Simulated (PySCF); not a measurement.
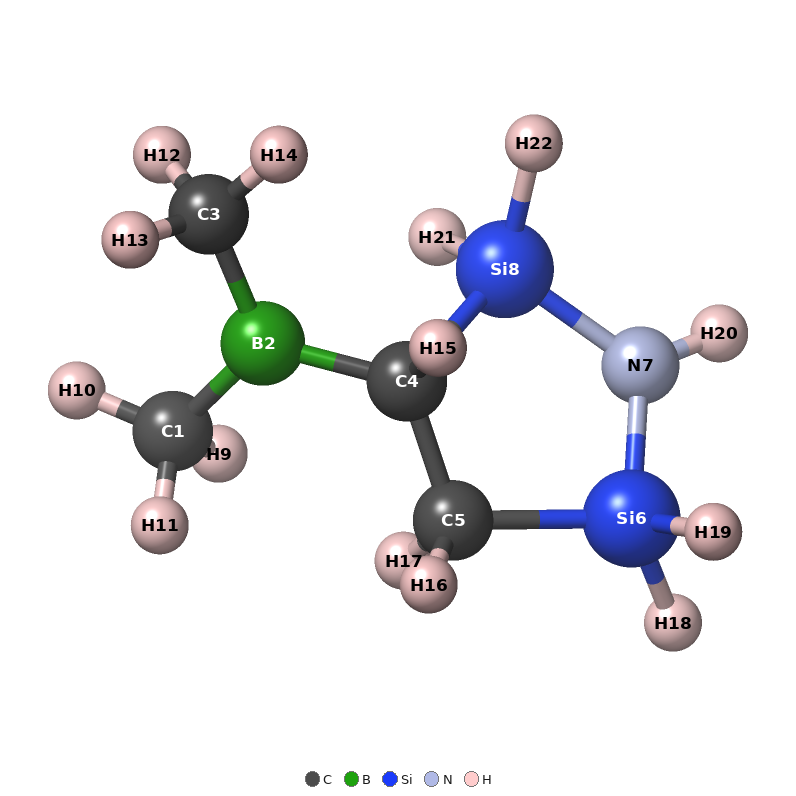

The computed structure is the end point of a PBE0-D3(BJ)/def2-SVP optimisation. No frequency run is at hand to confirm it as a minimum. Properties computed with delta-SCF UKS SCAN, pcX-2 on the ionised atom, pcseg-1 elsewhere, spin-free X2C (PySCF 2.14.0).

Give the core-electron binding energies (to vacuum; p and d levels without spin–orbit splitting) of C1 1s, B2 1s, C4 1s, C5 1s, Si6 1s, Si6 2p, N7 1s, Si8 1s, Si8 2p.

```csv
atom,level,binding energy (eV)
C1,1s,289.8
B2,1s,195.0
C4,1s,289.5
C5,1s,290.0
Si6,1s,1846.4
Si6,2p,106.7
N7,1s,403.9
Si8,1s,1846.5
Si8,2p,106.8
```

The PySCF run behind this (22 atoms in its input) took 6.9 min of wall time on one thread of Arm Neoverse N1, with a peak memory of 0.73 GiB. The host was shared with other jobs.
